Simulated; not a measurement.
# Dielectric response of CaF2 (110) films, part 2 of 7

How well do thin fluorite CaF2 (110) films screen a perpendicular field?

Plane-wave DFT, PBE, built-in PAW (the session's first sound run).

So far. Step 2 (Relaxation, 12 atoms, units 4): The gap is 5.74 eV, with the valence edge 6.82 eV and the conduction edge 1.09 eV under the upper vacuum level.

### Step 3. The relaxed film, single point, 12 atoms, units 4

The film was relaxed beforehand; a single point on the relaxed positions gives its levels and potential.

Contents of input.yaml:

```yaml
crystal:
  lattice:
    - [3.86080303, 0.0, 0.0]
    - [0.0, 5.46, 0.0]
    - [0.0, 0.0, 23.7912045379]
  atoms:
    - { symbol: Ca, position: [0.5, 0.5, 0.3843058195] }
    - { symbol: F, position: [0.0, 0.7386249793, 0.3756253776] }
    - { symbol: F, position: [0.0, 0.2613750207, 0.3756253776] }
    - { symbol: Ca, position: [0.0, 0.0, 0.4534064193] }
    - { symbol: F, position: [0.5, 0.2494236391, 0.459965685] }
    - { symbol: F, position: [0.5, 0.7505763609, 0.459965685] }
    - { symbol: Ca, position: [0.5, 0.5, 0.5465935882] }
    - { symbol: F, position: [0.0, 0.7494236523, 0.5400343062] }
    - { symbol: F, position: [0.0, 0.2505763477, 0.5400343062] }
    - { symbol: Ca, position: [0.0, 0.0, 0.6156941828] }
    - { symbol: F, position: [0.5, 0.2386249716, 0.6243746263] }
    - { symbol: F, position: [0.5, 0.7613750284, 0.6243746263] }
kpoints:
  mp_grid: { grid: [8, 6, 1] }
hamiltonian:
  xc: pbe
scf:
  occupations: { method: fixed }
  convergence: { dr2_threshold: 1.0e-09 }
efield:
  axis: 3
  dipole_correction: true
  ramp_position: 0.97
  ramp_width: 0.06
output:
  eigenvalues: true
  write_potential: true
  write_density: true
  volumetric_format: npy
```

Run with:

```sh
dft run input.yaml --threads 16 --pin off --max-ram 32768MiB --backend cpu --events-out ev --progress --plain --runs-dir out
```

Numbers of over 12 decimals in the logs are rounded to 6 here.

The log of the run:

```text
[...]
Crystal: 12 atoms, lattice volume = 501.518 Å³
Basis set: ecut = 420 eV, 9829 PW (Γ)
Bands: 60, of which v1, the nominal top of the filled ones, is band 48 counted from 1 (47 counted from 0)
Symmetry: 4 space group operations
k-points: 20 of 48
[...]
SCF iter   1: F=—  HF=-13757.724420 eV  |F-HF|=—  |Δ(HF+E_count)|=         —  Δρ=8.25e-4  dr2=3.30e-3  ethr=1.77e-3  p=0.000 e·Å  D=1.11e-7 V/Å  ΔV_dip=-0.00 eV  dr2_dipole=2.21e-10  V_vac-E_F(+/−)=6.84/6.84 eV  ⟨swp⟩=6.1  Hψ=4534  notcnv=0  defer=193
[...]
SCF iter   8: F=-13757.729344 eV  HF=-13757.729344 eV  |F-HF|=1.13e-9  |Δ(HF+E_count)|=   1.84e-8  Δρ=2.42e-7  dr2=2.21e-10  ethr=1.04e-12  p=0.000 e·Å  D=2.00e-6 V/Å  ΔV_dip=-0.00 eV  dr2_dipole=6.10e-14  V_vac-E_F(+/−)=6.82/6.82 eV  ⟨swp⟩=30.1  Hψ=8146  notcnv=0
SCF 1 converged in 8 iterations: F = -13757.729344 eV  dr2 = 2.21e-10
[...]
SCF converged after 8 iterations
Free energy (F): -13757.729344 eV
[...]
Internal energy: -13757.729344 eV  (E = F + TS)
E sigma→0 (E₀):  -13757.729344 eV
Fermi energy:    -3.368028 eV
Dipole field:    D = 0.000002 V/Å  (p = 0.000006 e·Å, saw-weighted, corrected)
Work function:   Φ+ = 6.8218 eV   Φ− = 6.8219 eV
[...]
--- Band table (eV; the first three rows and the last of 20) ---
  k-point 0: bands = [... 44 lower, -4.1067, -4.0781, -3.3758, -3.3680, 2.3706, 2.5285, 3.5271, 4.1265, ... 8 higher]
  k-point 1: bands = [... 44 lower, -4.1293, -4.0949, -3.5212, -3.5143, 2.5257, 2.6543, 3.6776, 4.2418, ... 8 higher]
  k-point 2: bands = [... 44 lower, -4.1493, -4.1144, -3.8706, -3.8687, 2.9335, 2.9998, 4.1083, 4.2884, ... 8 higher]
  k-point 19: bands = [... 44 lower, -4.0885, -4.0885, -4.0356, -4.0356, 4.4845, 4.4845, 4.4894, 4.4895, ... 8 higher]
```

Run time: 6 s. Hardware: 16 threads of Arm Neoverse V1, shared host; peak memory 2.5 GiB.

This step gave:

- gap on the k-mesh: 5.739 eV
- dipole along the normal: 6.12e-6 e·Å
- electron affinity, upper face: 1.083 eV

Running mean over 1.93 Å of the planar mean; the ramp of the sawtooth is left out. The electron's electrostatic potential energy less the highest filled level by z:

```csv
z (Å),electron's electrostatic potential energy less the highest filled level (eV)
3,6.82
4,6.82
5,6.82
6,6.82
7,6.72
8,3.80
9,-0.339
10,-1.53
11,-0.692
12,0.185
13,-0.958
14,-1.45
15,0.105
16,4.99
17,6.77
18,6.82
19,6.82
20,6.82
```

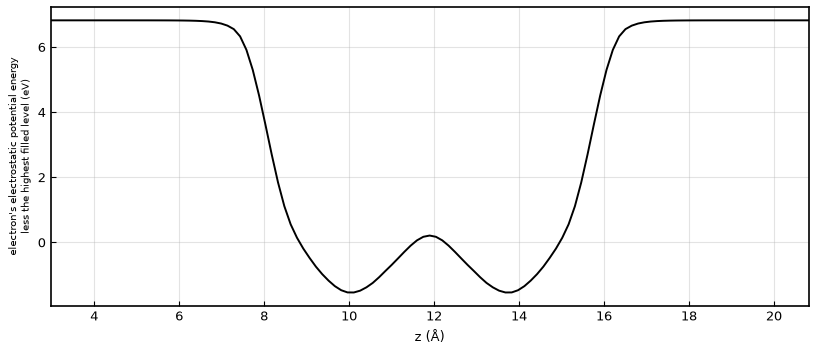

Electron's electrostatic potential energy less the highest filled level against z.

The gap is 5.74 eV, with the valence edge 6.82 eV and the conduction edge 1.08 eV under the upper vacuum level.

### Step 4. Single point, 12 atoms, units 4, field 0.05 V/Å

A sawtooth potential applies the field, turning back in the middle of the vacuum. With the dipole correction the typed value is the field outside the slab. The induced dipole is small, so the SCF threshold is tight.

Edit input.yaml of step 3 so:

```diff
@@ -24,3 +24,3 @@
   occupations: { method: fixed }
-  convergence: { dr2_threshold: 1.0e-09 }
+  convergence: { dr2_threshold: 1.0e-10 }
 efield:
@@ -30,4 +30,4 @@
   ramp_width: 0.06
+  amplitude: 0.05
 output:
-  eigenvalues: true
   write_potential: true
```

The log of the run:

```text
[...]
Crystal: 12 atoms, lattice volume = 501.518 Å³
Basis set: ecut = 420 eV, 9829 PW (Γ)
Bands: 60, of which v1, the nominal top of the filled ones, is band 48 counted from 1 (47 counted from 0)
Symmetry: 4 space group operations
k-points: 20 of 48
[...]
SCF iter   1: F=—  HF=-13764.452749 eV  |F-HF|=—  |Δ(HF+E_count)|=         —  Δρ=6.54e-2  dr2=2.20e1  ethr=3.10e-3  p=0.050 e·Å  D=1.79e-2 V/Å  ΔV_dip=-0.43 eV  dr2_dipole=4.00e-4  V_vac-E_F(+/−)=13.71/13.05 eV  ⟨swp⟩=7.2  Hψ=4154  notcnv=0  defer=190
[...]
SCF iter  12: F=-13757.730018 eV  HF=-13757.730018 eV  |F-HF|=1.26e-10  |Δ(HF+E_count)|=  3.00e-10  Δρ=1.66e-7  dr2=4.20e-11  ethr=1.00e-12  p=0.027 e·Å  D=9.72e-3 V/Å  ΔV_dip=-0.23 eV  dr2_dipole=3.96e-15  V_vac-E_F(+/−)=7.17/6.32 eV  ⟨swp⟩=29.5  Hψ=7570  notcnv=0
SCF 1 converged in 12 iterations: F = -13757.730018 eV  dr2 = 4.20e-11
[...]
SCF converged after 12 iterations
[...]
Free energy (F): -13757.730018 eV
[...]
Internal energy: -13757.730018 eV  (E = F + TS)
E sigma→0 (E₀):  -13757.730018 eV
Fermi energy:    -3.308525 eV
Dipole field:    D = 0.009721 V/Å  (p = 0.026943 e·Å, saw-weighted, corrected)
Work function:   not extracted (applied field tilts the vacuum); planar V_es + V_field profile in the machine report
[...]
--- Band table (eV; the first three rows and the last of 20) ---
  k-point 0: bands = [... 44 lower, -4.1441, -4.0376, -3.4354, -3.3085, 2.2946, 2.5979, 3.4353, 4.1463, ... 8 higher]
  k-point 1: bands = [... 44 lower, -4.1655, -4.0565, -3.5811, -3.4544, 2.4406, 2.7333, 3.5833, 4.2339, ... 8 higher]
  k-point 2: bands = [... 44 lower, -4.1765, -4.0817, -3.9321, -3.8068, 2.8270, 3.1013, 4.0041, 4.1995, ... 8 higher]
  k-point 19: bands = [... 44 lower, -4.1237, -4.0879, -4.0444, -3.9805, 4.3932, 4.4679, 4.4844, 4.5842, ... 8 higher]
```

It took 7.1 s on 16 threads; peak memory 2.4 GiB; 1.7 min of CPU time.

This step gave:

- gap on the k-mesh: 5.603 eV
- dipole along the normal: 0.02694 e·Å

The dipole is 0.0269 e·Å, and the gap on the mesh 5.603 eV.

### Step 5. Atoms held, 12 atoms, units 4, field -0.05 V/Å

Edit input.yaml of step 4 so:

```diff
@@ -30,3 +30,3 @@
   ramp_width: 0.06
-  amplitude: 0.05
+  amplitude: -0.05
 output:
```

The log of the run:

```text
[...]
Crystal: 12 atoms, lattice volume = 501.518 Å³
Basis set: ecut = 420 eV, 9829 PW (Γ)
Bands: 60, of which v1, the nominal top of the filled ones, is band 48 counted from 1 (47 counted from 0)
Symmetry: 4 space group operations
k-points: 20 of 48
[...]
k-point 0: bands = [... 44 lower, -4.1442, -4.0376, -3.4355, -3.3085, 2.2948, 2.5977, 3.4340, 4.1465, ... 8 higher]
  k-point 1: bands = [... 44 lower, -4.1656, -4.0565, -3.5812, -3.4544, 2.4408, 2.7330, 3.5820, 4.2340, ... 8 higher]
  k-point 2: bands = [... 44 lower, -4.1766, -4.0817, -3.9321, -3.8068, 2.8273, 3.1010, 4.0027, 4.1996, ... 8 higher]
  k-point 19: bands = [... 44 lower, -4.1237, -4.0879, -4.0444, -3.9804, 4.3932, 4.4679, 4.4844, 4.5841, ... 8 higher]
[key lines of the parts left out:]
SCF converged after 12 iterations
Free energy (F): -13757.730017 eV
Fermi energy:    -3.308504 eV
Dipole field:    D = -0.009717 V/Å  (p = -0.026930 e·Å, saw-weighted, corrected)
```

It took 7.1 s on 16 threads; peak memory 2.5 GiB; 1.8 min of CPU time.

The dipole is -0.0269 e·Å, and the gap on the mesh 5.603 eV.

### Step 6. Response with the atoms held, 12 atoms, units 4

This step: plane-wave DFT, PBE, built-in PAW; response to a field along the normal, atoms held.

The two fields give this film's response with the atoms held: the electronic part.

This step gave:

* equivalent conductor thickness p/(ε₀AE): 4.624 Å
* distance between the outer atoms: 5.918 Å
* thickness: 7.722 Å

Local field over the applied field, running mean. From the potentials at -0.05 and 0.05 V/Å; running mean over 1.93 Å, taken twice. The local field over applied field by z:

```csv
z (Å),local field over applied field
6,0.986
8,0.686
10,0.417
12,0.452
14,0.419
16,0.738
18,0.991
```

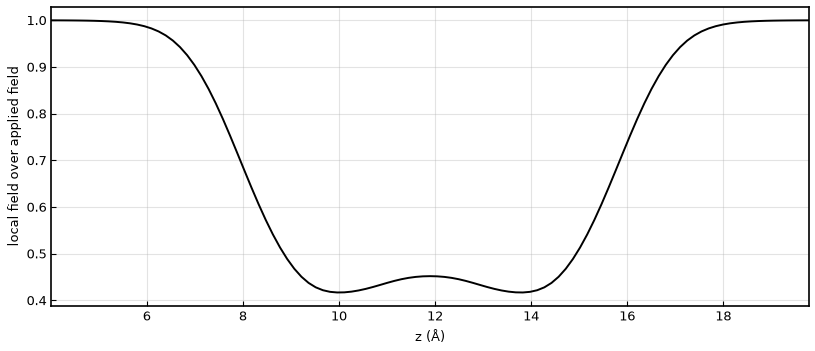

Local field over applied field, plotted against z.

The induced electron density oscillates, so the rows of the table below give means over windows of 1.93 Å about each position, cut where the curve ends. Its maxima inside the range that stand out by 2 % of the span (Å: e/Å³ per V/Å): 8.3: 0.00330, 10.3: 0.00200, 11.0: -4.3e-4, 12.3: 0.00223, 12.9: 6.0e-4, 14.3: 0.00220. Its minima: 9.5: -0.00220, 10.9: -6.1e-4, 11.4: -0.00223, 12.8: 4.3e-4, 13.5: -0.00200, 15.5: -0.00330.

Electrons, planar mean, per unit field. Induced electron density against z; means over each step:

```csv
z (Å),induced electron density (e/Å³ per V/Å)
4.98,8.1e-6
6.91,6.1e-4
8.84,8.4e-4
10.77,-1.9e-4
12.70,2.0e-4
14.63,-3.9e-4
16.56,-0.00105
18.49,-1.8e-5
```

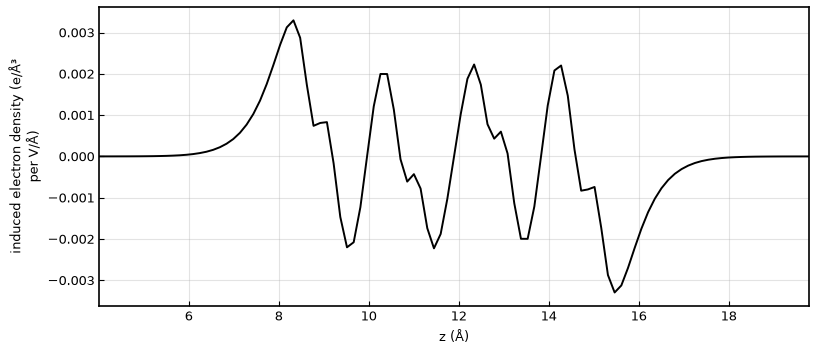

Induced electron density, plotted against z.

By hand: between -0.05 and 0.05 V/Å the dipole changes by 0.05387 e·Å, a slope of 0.5387 e·Å²/V. A perfect conductor of thickness t has p = ε₀AEt, so t = 180.95 × 0.5387 / 21.080 = 4.62 Å (e/ε₀ = 180.95 V·Å, A in Å²).

The induced dipole is that of a conductor 4.62 Å thick.

### Step 7. Relaxing in the field, 12 atoms, field 0.05 V/Å

This step: plane-wave DFT, PBE, built-in PAW.

Now the atoms may follow the field. A weak field makes forces of meV/Å to tens of meV/Å, so the force tolerance is set well below the usual one.

Edit input.yaml of step 5 so:

```diff
@@ -30,3 +30,6 @@
   ramp_width: 0.06
-  amplitude: -0.05
+  amplitude: 0.05
+relax:
+  f_tol: 0.0006
+  max_steps: 70
 output:
```

The log of the run:

```text
[...]
Crystal: 12 atoms, lattice volume = 501.518 Å³
Basis set: ecut = 420 eV, 9829 PW (Γ), exchange–correlation on 54×80×320 points (8 copies of the dense FFT grid, shifted against one another)
Bands: 60, of which v1, the nominal top of the filled ones, is band 48 counted from 1 (47 counted from 0)
Symmetry: 4 space group operations
k-points: 20 of 48
[...]
SCF iter   1: F=—  HF=-13764.452392 eV  |F-HF|=—  |Δ(HF+E_count)|=         —  Δρ=6.54e-2  dr2=2.20e1  ethr=3.10e-3  p=0.050 e·Å  D=1.79e-2 V/Å  ΔV_dip=-0.43 eV  dr2_dipole=4.00e-4  V_vac-E_F(+/−)=13.71/13.05 eV  ⟨swp⟩=7.2  Hψ=4112  notcnv=0  defer=190
[...]
SCF iter  12: F=-13757.729576 eV  HF=-13757.729576 eV  |F-HF|=1.07e-10  |Δ(HF+E_count)|=  3.26e-10  Δρ=1.63e-7  dr2=4.05e-11  ethr=1.00e-12  p=0.027 e·Å  D=9.72e-3 V/Å  ΔV_dip=-0.23 eV  dr2_dipole=7.54e-15  V_vac-E_F(+/−)=7.17/6.32 eV  ⟨swp⟩=6.8  Hψ=5938  notcnv=0
SCF 1 converged in 12 iterations: F = -13757.729576 eV  dr2 = 4.05e-11
[...]
relax step   1: F+E_penalty+E_count = -13757.72957609 eV  Δ(F+E_penalty+E_count) = +0.000e0 eV  max|allowed force component| = 5.395e-2 eV/Å  Δτ_max = 0.0000 Å  (12 SCF iters, accepted)
[...]
SCF iter   8: F=-13757.729934 eV  HF=-13757.729934 eV  |F-HF|=4.00e-11  |Δ(HF+E_count)|=  1.16e-10  Δρ=1.14e-7  dr2=2.70e-11  ethr=1.00e-12  p=0.047 e·Å  D=1.71e-2 V/Å  ΔV_dip=-0.41 eV  dr2_dipole=1.40e-13  V_vac-E_F(+/−)=7.15/6.47 eV  ⟨swp⟩=6.5  Hψ=5694  notcnv=0
SCF 2 converged in 8 iterations: F = -13757.729934 eV  dr2 = 2.70e-11
[...]
relax step   2: F+E_penalty+E_count = -13757.72993425 eV  Δ(F+E_penalty+E_count) = -3.582e-4 eV  max|allowed force component| = 1.579e-2 eV/Å  Δτ_max = 0.0045 Å  (8 SCF iters, accepted)
SCF iter   1: F=—  HF=-13757.730364 eV  |F-HF|=—  |Δ(HF+E_count)|=         —  Δρ=6.06e-5  dr2=4.70e-5  ethr=8.83e-7  p=0.047 e·Å  D=1.71e-2 V/Å  ΔV_dip=-0.41 eV  dr2_dipole=1.02e-5  V_vac-E_F(+/−)=7.15/6.47 eV  ⟨swp⟩=3.9  Hψ=2167  notcnv=0  defer=200
[...]
SCF iter   7: F=-13757.729985 eV  HF=-13757.729985 eV  |F-HF|=4.73e-11  |Δ(HF+E_count)|=  1.96e-10  Δρ=1.06e-7  dr2=2.60e-11  ethr=1.00e-12  p=0.043 e·Å  D=1.56e-2 V/Å  ΔV_dip=-0.37 eV  dr2_dipole=1.75e-14  V_vac-E_F(+/−)=7.16/6.44 eV  ⟨swp⟩=6.5  Hψ=5825  notcnv=0
SCF 3 converged in 7 iterations: F = -13757.729985 eV  dr2 = 2.60e-11
relax step   3: F+E_penalty+E_count = -13757.72998545 eV  Δ(F+E_penalty+E_count) = -5.121e-5 eV  max|allowed force component| = 1.162e-3 eV/Å  Δτ_max = 0.0014 Å  (7 SCF iters, accepted)
[...]
relax step   4: F+E_penalty+E_count = -13757.72998586 eV  Δ(F+E_penalty+E_count) = -4.100e-7 eV  max|allowed force component| = 6.979e-4 eV/Å  Δτ_max = 0.0001 Å  (5 SCF iters, accepted)
SCF iter   1: F=—  HF=-13757.729986 eV  |F-HF|=—  |Δ(HF+E_count)|=         —  Δρ=1.49e-6  dr2=1.72e-8  ethr=3.74e-10  p=0.043 e·Å  D=1.56e-2 V/Å  ΔV_dip=-0.37 eV  dr2_dipole=1.03e-10  V_vac-E_F(+/−)=7.16/6.44 eV  ⟨swp⟩=3.0  Hψ=3249  notcnv=0  defer=153
[...]
SCF iter   4: F=-13757.729986 eV  HF=-13757.729986 eV  |F-HF|=7.09e-11  |Δ(HF+E_count)|=  8.73e-11  Δρ=7.27e-8  dr2=1.61e-11  ethr=1.00e-12  p=0.043 e·Å  D=1.56e-2 V/Å  ΔV_dip=-0.37 eV  dr2_dipole=3.74e-14  V_vac-E_F(+/−)=7.16/6.44 eV  ⟨swp⟩=6.5  Hψ=5763  notcnv=0
SCF 5 converged in 4 iterations: F = -13757.729986 eV  dr2 = 1.61e-11
relax step   5: F+E_penalty+E_count = -13757.72998592 eV  Δ(F+E_penalty+E_count) = -5.579e-8 eV  max|allowed force component| = 3.808e-4 eV/Å  Δτ_max = 0.0001 Å  (4 SCF iters, accepted)
NSCF: frozen V_eff on 20 k-points
[...]
SCF converged after 4 iterations
[...]
Free energy (F): -13757.729986 eV
[...]
Internal energy: -13757.729986 eV  (E = F + TS)
E sigma→0 (E₀):  -13757.729986 eV
Fermi energy:    -3.361670 eV
Dipole field:    D = 0.015604 V/Å  (p = 0.043249 e·Å, saw-weighted, corrected)
Work function:   not extracted (applied field tilts the vacuum); planar V_es + V_field profile in the machine report
[...]
--- Forces (eV/Å), atoms counted from 1 ---
  atom   1  Ca     0.00000000     0.00000000     0.00004894
  atom   2  F      0.00000000    -0.00000929     0.00001068
  atom   3  F      0.00000000     0.00000929     0.00001068
  atom   4  Ca     0.00000000     0.00000000    -0.00007085
  atom   5  F      0.00000000     0.00002201    -0.00007240
  atom   6  F      0.00000000    -0.00002201    -0.00007240
  atom   7  Ca     0.00000000     0.00000000     0.00038100
  atom   8  F      0.00000000    -0.00002782     0.00005960
  atom   9  F      0.00000000     0.00002782     0.00005960
  atom  10  Ca     0.00000000     0.00000000    -0.00022841
  atom  11  F      0.00000000     0.00008406    -0.00006187
  atom  12  F      0.00000000    -0.00008406    -0.00006187
  max |Σ_I F_I| component: 2.70e-6 eV/Å
--- Band table (eV; the first three rows and the last of 20) ---
  k-point 0: bands = [... 44 lower, -4.1119, -4.0747, -3.3845, -3.3617, 2.3422, 2.5485, 3.4909, 4.1527, ... 8 higher]
  k-point 1: bands = [... 44 lower, -4.1336, -4.0924, -3.5304, -3.5074, 2.4926, 2.6792, 3.6400, 4.2526, ... 8 higher]
  k-point 2: bands = [... 44 lower, -4.1525, -4.1127, -3.8825, -3.8591, 2.8871, 3.0382, 4.0645, 4.2548, ... 8 higher]
  k-point 19: bands = [... 44 lower, -4.0980, -4.0801, -4.0497, -4.0234, 4.4503, 4.4811, 4.4862, 4.5262, ... 8 higher]
--- Relaxed structure (5 steps of the walk, 5 accepted, 0 SCFs on fresh bases) ---
  F+E_penalty+E_count = -13757.72998592 eV   max|allowed force component| = 3.808e-4 eV/Å
  atoms:
    - { symbol: Ca, position: [0.5, 0.500000, 0.384438] }
    - { symbol: F, position: [0, 0.738658, 0.375535] }
    - { symbol: F, position: [0, 0.261342, 0.375535] }
    - { symbol: Ca, position: [0, 0, 0.453497] }
    - { symbol: F, position: [0.5, 0.249357, 0.459947] }
    - { symbol: F, position: [0.5, 0.750643, 0.459947] }
    - { symbol: Ca, position: [0.5, 0.500000, 0.546715] }
    - { symbol: F, position: [0, 0.749514, 0.540003] }
    - { symbol: F, position: [0, 0.250486, 0.540003] }
    - { symbol: Ca, position: [0, 0, 0.615804] }
    - { symbol: F, position: [0.5, 0.238603, 0.624287] }
    - { symbol: F, position: [0.5, 0.761397, 0.624287] }
```

Wall time 17 s (16 threads); peak memory 2.4 GiB; 4.3 min of CPU time.

No atom moved by 0.005 Å in the relaxation.

This step gave:

```yaml
gap_on_the_k_mesh: 5.704 eV
dipole_along_the_normal: 0.04325 e·Å
```

The relaxation took 5 steps and lowered the energy by 4.1e-4 eV; the largest force on the free atoms ends at 3.8e-4 eV/Å.

The dipole is 0.0432 e·Å, and the gap on the mesh 5.704 eV.

### Step 8. Field on, atoms free, 12 atoms, field -0.05 V/Å

The opposite sign, again from the field-free geometry; the difference of the two cancels what relaxes without a field.

Edit input.yaml of step 7 so:

```diff
@@ -30,3 +30,3 @@
   ramp_width: 0.06
-  amplitude: 0.05
+  amplitude: -0.05
 relax:
```

The log of the run:

```text
[...]
Crystal: 12 atoms, lattice volume = 501.518 Å³
Basis set: ecut = 420 eV, 9829 PW (Γ), exchange–correlation on 54×80×320 points (8 copies of the dense FFT grid, shifted against one another)
Bands: 60, of which v1, the nominal top of the filled ones, is band 48 counted from 1 (47 counted from 0)
Symmetry: 4 space group operations
k-points: 20 of 48
[...]
- { symbol: Ca, position: [0, 0, 0.453285] }
    - { symbol: F, position: [0.5, 0.249514, 0.459997] }
    - { symbol: F, position: [0.5, 0.750486, 0.459997] }
    - { symbol: Ca, position: [0.5, 0.500000, 0.546503] }
    - { symbol: F, position: [0, 0.749357, 0.540053] }
    - { symbol: F, position: [0, 0.250643, 0.540053] }
    - { symbol: Ca, position: [0, 0, 0.615562] }
    - { symbol: F, position: [0.5, 0.238658, 0.624465] }
    - { symbol: F, position: [0.5, 0.761342, 0.624465] }
[key lines of the parts left out:]
SCF converged after 4 iterations
Free energy (F): -13757.729986 eV
Fermi energy:    -3.361670 eV
Dipole field:    D = -0.015604 V/Å  (p = -0.043249 e·Å, saw-weighted, corrected)
```

Run time: 17 s. Hardware: 16 threads; peak memory 2.4 GiB.

Hardly anything moved in the relaxation; the energy changed by under 0.2 meV an atom.

The relaxation took 5 steps and lowered the energy by 4.1e-4 eV; the largest force on the free atoms ends at 3.8e-4 eV/Å.

The dipole is -0.0432 e·Å, and the gap on the mesh 5.704 eV.

### Step 9. Response with the atoms relaxed, 12 atoms, units 4

This step: plane-wave DFT, PBE, built-in PAW; response to a field along the normal, atoms relaxed.

The two relaxed runs give the static response.

This step gave:

* equivalent conductor thickness p/(ε₀AE): 7.425 Å

Local field over the applied field, running mean. From the potentials at -0.05 and 0.05 V/Å; running mean over 1.93 Å, taken twice. Local field over applied field against z:

```csv
z (Å),local field over applied field
6,0.985
8,0.515
10,-0.0207
12,0.241
14,-0.0352
16,0.614
18,0.991
```

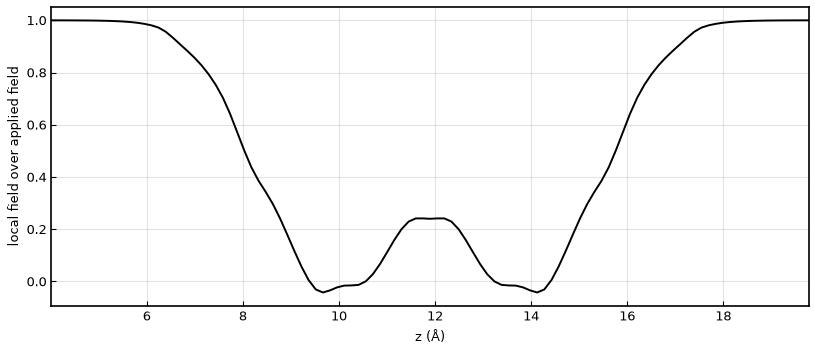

Local field over applied field, plotted against z.

The induced dipole is that of a conductor 7.42 Å thick.

(Continued in part 3 of 7.)

[Logs are printed without paths, hosts, clocks, repeated set-up lines and the standing remarks that a program may print on its own settings, such as how far it seeks lower states.]

[Hosts, paths, dates, database ids (printed as entryN), source tags and the programs' standing remarks are cut or masked in the printed files.]

[Maps of the electrostatic potential energy from the program leave out the sawtooth potential of an applied field or a dipole correction, so their vacuum need not be flat; planar profiles and work functions include it.]
